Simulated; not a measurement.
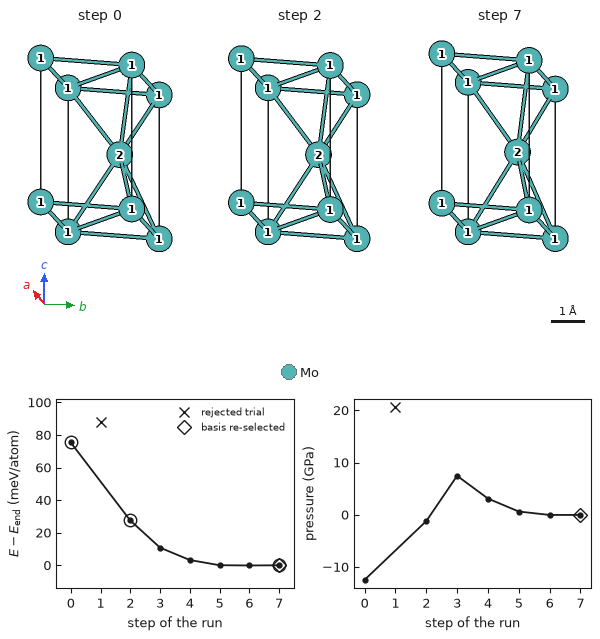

Frames of a relaxation of solid Mo (a generated structure, set up in P6_3/mmc) (coarse preliminary run), marked on the history of the run. A ball-and-stick model of the cell of the calculation, seen from a free direction.

Method: DFT PBEsol, scalar-relativistic, plane waves, PAW. Set-up: plane-wave cutoff 420 eV; k-point mesh 9 × 9 × 4; occupations gaussian; smearing width 0.1 eV; no spin polarisation; cell and atoms relaxed; force threshold 0.05 eV/Å; at most 80 steps.

Describe the path.

Over 5 accepted moves (7 points after the start) the energy falls by 75.4 meV per atom. All forces vanish by symmetry, so only the cell relaxes. The pressure goes from −12.46 to −0.03 GPa. The line search rejected the trial step at point 1 of the run. At 1 point the geometry stayed and the basis and grid were re-selected for the new cell (energy shift of 0.1 meV per atom at most each time). The atoms keep their places relative to the cell (all moves are under 0.005 Å). The drawn cell changes as follows: a = b 2.850 → 2.728 Å (−4.3 %), c 4.653 → 4.834 Å (+3.9 %); the volume changes by −4.8 %. Near-neighbour distances that change, for instance: Mo1–Mo1 2.850 → 2.728 Å, Mo1–Mo2 2.850 → 2.885 Å. The space group stays P6_3/mmc (No. 194). Cost: 9.7 s on 1 thread of AMD EPYC 7R13 Processor (Zen 3), with other jobs on the host, peak memory 0.35 GiB. From step 0 to 2: volume −4.7 %, energy −47.9 meV per atom. From step 2 to 7: volume −0.1 %, energy −27.5 meV per atom.

```csv
step,"E − E(0), meV/atom","pressure, GPa","volume, Å³/atom",note
0,0.00,-12.46,16.363,
1,12.77,20.58,14.481,rejected
2,-47.90,-1.21,15.602,
3,-64.57,7.47,15.144,
4,-72.18,3.10,15.380,
5,-75.37,0.62,15.545,
6,-75.52,-0.03,15.579,
7,-75.42,-0.03,15.579,"same geometry, new basis"
```
